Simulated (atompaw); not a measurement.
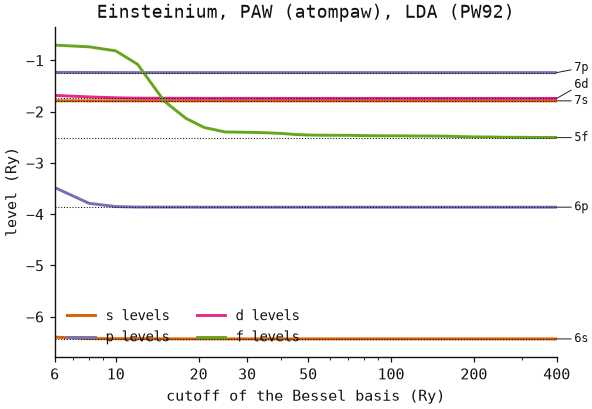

The pseudo-atom Hamiltonian at the reference potential is diagonalised in spherical Bessel functions (20 bohr box) up to the cutoff. Curves: the lowest levels of each channel that holds a bound state. Dotted lines: the all-electron valence levels.

```yaml
element: Es (Z = 99)
generator: atompaw 4.2.0.5
type: PAW
functional: LDA (PW92)
relativity: scalar-relativistic
frozen_core: [Xe] 4f14 5d10
valence_charge: 21
reference_configuration: 5f10 6s2 6p6 6d0 7s0 7p0 (charge +3)
partial_waves: 6s (bound): rc 2.30 bohr; 7s (bound, empty): rc 3.00 bohr; 6p (bound): rc 2.20 bohr; 7p (bound, empty): rc 3.00 bohr; 6d (bound, empty): rc 3.00 bohr; 6d channel at -0.5 Ry: rc 3.00 bohr; 5f (bound): rc 1.50 bohr; 5f channel at -2 Ry: rc 1.50 bohr
local_potential: vpsmatchnc scheme with l = 4 at -0.5 Ry, radius 2.60 bohr
core_correction: smooth core density matched at 1.90 bohr
augmentation_charge: besselshape compensation charge, radius 2.70 bohr; PAW radius 3.00 bohr; waves and projectors: custom polynom2 7 10 vanderbiltortho
```

Does every curve settle on an all-electron level?

No ghost state below the valence levels in the s, p, d, f channels. The curves of the valence states settle on the dotted lines.

Which level is furthest from its value at the highest cutoff when the cutoff is lowest, 6 Ry?

5f, by 1.80 Ry, against 0.38 Ry for 6p.

Read the all-electron valence levels.

6s: -6.4 Ry; 7s: -1.79 Ry; 6p: -3.9 Ry; 7p: -1.24 Ry; 6d: -1.74 Ry; 5f: -2.51 Ry.

Cost: the atompaw run behind this took 12 s of wall time on one thread (processor not recorded). Launch command: `atompaw < Es.input > Es.log`.
